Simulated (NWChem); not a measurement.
# SiO₂ (charge +1): single-point calculation

SiO₂, charge +1, multiplicity 2, computed with MP2/cc-pVTZ, UHF (NWChem 7.3.0).

The run did not end well. The geometry is that of the parent species in another charge or spin state. The geometry comes from this level: PBE0-D4/def2-TZVP.

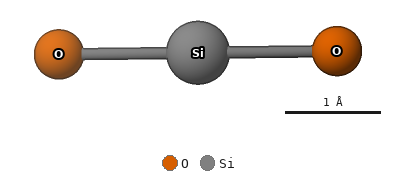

Fig. 1: The structure as given in the input (ball-and-stick view, seen at a tilt). Bond lengths as drawn: O–Si 1.51 Å.

Outcome:

- outcome: stopped at the time limit
- basis functions: 94
- hardware: 1 thread of Intel Xeon @ 2.50GHz (Skylake/Cascade Lake), 12 GiB of memory available, shared host
- wall time: 7.4 min
- peak memory: 0.1 GiB

Diagnosis:

The run was cut off by its time limit, so the output is incomplete.

Input file:
```
start a
title "O2Si"
memory stack 880 mb heap 220 mb global 1100 mb
charge 1

geometry units angstroms noautosym nocenter noautoz
  O     0.697730    1.229600    0.518760
  Si   -0.000010    0.000000    0.000000
  O    -0.697730   -1.229610   -0.518760
end

basis spherical bse
  * library cc-pVTZ
end

scf
  nopen 1
  uhf
  thresh 1e-08
  maxiter 80
end

mp2
  freeze core 7
  tight
end

task mp2 energy
```

Launch command:
```bash
nwchem a.nw > a.out
```

What the program printed:
```
Northwest Computational Chemistry Package (NWChem) 7.3.0
             --------------------------------------------------------

           Job information
           ---------------

    nwchem branch   = 7.3.0
    use scalapack   = T
    input           = a.nw
    prefix          = a.
    data base       = ./a.db
    status          = startup
    nproc           =        1

           Memory information
           ------------------

    heap     =     28835838 doubles =      220.0 Mbytes
    stack    =    115343355 doubles =      880.0 Mbytes
    global   =    144179200 doubles =     1100.0 Mbytes (distinct from heap & stack)
    total    =    288358393 doubles =     2200.0 Mbytes
    verify   = yes
    hardfail = no

           Directory information
           ---------------------

  0 permanent = .
  0 scratch   = .

                                NWChem Input Module
                                -------------------

                                       O2Si
                                       ----

 Scaling coordinates for geometry "geometry" by  1.889725989
 (inverse scale =  0.529177249)

                             Geometry "geometry" -> ""
                             -------------------------

 Output coordinates in angstroms (scale by  1.889725989 to convert to a.u.)

  No.       Tag          Charge          X              Y              Z
 ---- ---------------- ---------- -------------- -------------- --------------
    1 O                    8.0000     0.69773000     1.22960000     0.51876000
    2 Si                  14.0000    -0.00001000     0.00000000     0.00000000
    3 O                    8.0000    -0.69773000    -1.22961000    -0.51876000

      Atomic Mass
      -----------

      O                 15.994910
      Si                27.976930

 Effective nuclear repulsion energy (a.u.)      89.9564454639

            Nuclear Dipole moment (a.u.)
            ----------------------------
        X                 Y               Z
 ---------------- ---------------- ----------------
    -0.0002645616    -0.0001511781     0.0000000000

            XYZ format geometry
            -------------------
     3
 geometry
 O                     0.69773000     1.22960000     0.51876000
 Si                   -0.00001000     0.00000000     0.00000000
 O                    -0.69773000    -1.22961000    -0.51876000

 ==============================================================================
                                internuclear distances
 ------------------------------------------------------------------------------
       center one      |      center two      | atomic units |  angstroms
 ------------------------------------------------------------------------------
    2 Si               |   1 O                |     2.84582  |     1.50594
    3 O                |   2 Si               |     2.84582  |     1.50594
 ------------------------------------------------------------------------------
                         number of included internuclear distances:          2
 ==============================================================================

 ==============================================================================
                                 internuclear angles
 ------------------------------------------------------------------------------
        center 1       |       center 2       |       center 3       |  degrees
 ------------------------------------------------------------------------------
    1 O                |   2 Si               |   3 O                |   180.00
 ------------------------------------------------------------------------------
                            number of included internuclear angles:          1
 ==============================================================================

 Summary of "ao basis" -> "" (spherical)
 ------------------------------------------------------------------------------
       Tag                 Description            Shells   Functions and Types
 ---------------- ------------------------------  ------  ---------------------
 *                          cc-pVTZ                   on all atoms

                      Basis "ao basis" -> "ao basis" (spherical)
                      -----
  [basis functions not shown]

 Summary of "ao basis" -> "ao basis" (spherical)
 ------------------------------------------------------------------------------
       Tag                 Description            Shells   Functions and Types
 ---------------- ------------------------------  ------  ---------------------
 O                          cc-pVTZ                 10       30   4s3p2d1f
 Si                         cc-pVTZ                 12       34   5s4p2d1f

                                 NWChem SCF Module
                                 -----------------

                                       O2Si

  ao basis        = "ao basis"
  functions       =    94
  atoms           =     3
  alpha electrons =    15
  beta  electrons =    14
  charge          =   1.00
  wavefunction    = UHF
  input vectors   = atomic
  output vectors  = ./a.movecs
  use symmetry    = F
  symmetry adapt  = F

 Summary of "ao basis" -> "ao basis" (spherical)
 ------------------------------------------------------------------------------
       Tag                 Description            Shells   Functions and Types
 ---------------- ------------------------------  ------  ---------------------
 O                          cc-pVTZ                 10       30   4s3p2d1f
 Si                         cc-pVTZ                 12       34   5s4p2d1f

 Forming initial guess at       0.1s

      Superposition of Atomic Density Guess
      -------------------------------------

 Sum of atomic energies:        -438.40230396

 Renormalizing density from      30.00 to     29

      Non-variational initial energy
      ------------------------------

 Total energy =    -429.385613
 1-e energy   =    -759.136685
 2-e energy   =     239.794626
 HOMO         =      -0.900200
 LUMO         =      -0.514970

 Starting SCF solution at       2.4s

 ----------------------------------------------
         Quadratically convergent UHF

 Convergence threshold     :          1.000E-08
 Maximum no. of iterations :           80
 Integral*density screening:          1.000E-10
 ----------------------------------------------

              iter       energy          gnorm     gmax       time
             ----- ------------------- --------- --------- --------
                 1     -438.0955410763  1.49D+00  3.52D-01      6.5
                 2     -438.2676153700  3.97D-01  9.12D-02     14.5
                 3     -438.3029130797  4.58D-02  2.06D-02     33.9
                 4     -438.3036589280  1.16D-03  3.31D-04     48.0
  ga_iter_lsolve: convergence stagnant ... aborting solve
                 5     -438.3036595079  2.47D-06  1.23D-06     77.5
  ga_iter_lsolve: convergence stagnant ... aborting solve

 Disabled NR: increased maxiter to  90

                 6     -438.3036595080  2.68D-05  1.10D-05    122.3
                 7     -438.3038795649  3.14D-02  8.63D-03    189.7
                 8     -438.3038795650  3.14D-02  8.64D-03    230.3
                 9     -438.3041318166  2.16D-02  5.37D-03    236.2
                10     -438.3042025963  1.06D-02  3.60D-03    239.2
                11     -438.3042244305  5.19D-03  1.66D-03    247.6
                12     -438.3042339084  3.42D-03  8.68D-04    254.5
                13     -438.3042362557  2.15D-03  5.67D-04    258.5
                14     -438.3042399379  2.91D-03  7.91D-04    267.4
                15     -438.3042453036  5.74D-03  1.10D-03    276.2
                16     -438.3042593491  6.90D-03  1.25D-03    285.0
                17     -438.3042755881  7.39D-03  1.25D-03    291.0
                18     -438.3042905476  5.03D-03  1.26D-03    297.9
                19     -438.3042980321  2.62D-03  5.32D-04    303.7
                20     -438.3042990192  1.29D-03  2.74D-04    307.8
                21     -438.3042993727  8.16D-04  1.86D-04    317.4
                22     -438.3042995255  4.92D-04  1.05D-04    325.2
                23     -438.3042996005  5.04D-04  1.21D-04    331.3
                24     -438.3042996771  4.84D-04  1.13D-04    340.5
                25     -438.3042998025  5.52D-04  9.59D-05    346.1
                26     -438.3042998725  4.48D-04  7.88D-05    352.9
                27     -438.3042999128  3.01D-04  5.44D-05    360.2
                28     -438.3042999256  1.54D-04  2.16D-05    368.0
                29     -438.3042999295  9.39D-05  1.97D-05    375.4
                30     -438.3042999310  6.18D-05  1.06D-05    383.8
                31     -438.3042999320  5.01D-05  1.45D-05    389.8
                32     -438.3042999332  7.51D-05  1.44D-05    395.4
                33     -438.3042999353  1.17D-04  2.12D-05    400.9
                34     -438.3042999394  1.28D-04  2.61D-05    406.8
                35     -438.3042999420  6.86D-05  1.18D-05    414.3
                36     -438.3042999427  3.27D-05  5.41D-06    417.8
                37     -438.3042999429  2.06D-05  4.10D-06    424.4
                38     -438.3042999429  1.63D-05  3.21D-06    430.0
                39     -438.3042999430  1.44D-05  2.24D-06    436.0
                40     -438.3042999430  1.46D-05  2.54D-06    444.4
```
